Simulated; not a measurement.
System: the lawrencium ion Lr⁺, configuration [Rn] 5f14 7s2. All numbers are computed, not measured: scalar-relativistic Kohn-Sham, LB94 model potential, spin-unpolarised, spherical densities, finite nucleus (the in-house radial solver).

Wanted: the reduced density gradient s and the kinetic indicator α = (τ − τW)/τunif, the ingredients of GGAs and meta-GGAs.

s starts near 1.36 at the inner end, has maxima between the shells at r = 0.0091 bohr (0.77), 0.046 bohr (0.47), 0.14 bohr (0.43) and 0.38 bohr (0.53), and grows in the tail, to 2.0 at 3.9 bohr. α peaks at r = 0.017 bohr (1.4), 0.064 bohr (1.4), 0.17 bohr (1.4), 0.44 bohr (1.5), 1.0 bohr (1.1) and 2.3 bohr (1.9), where shells overlap, and is small where one s orbital dominates.

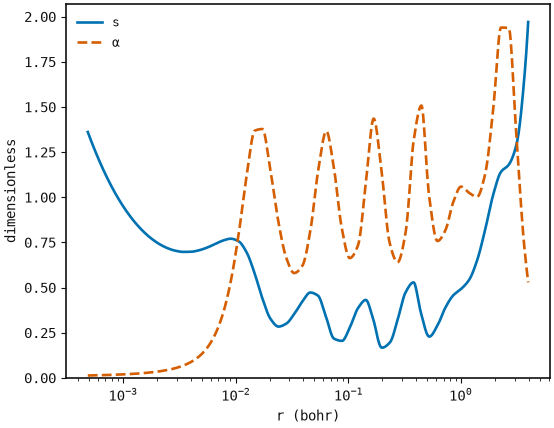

The run behind this needed 10 s on one thread (processor not recorded).
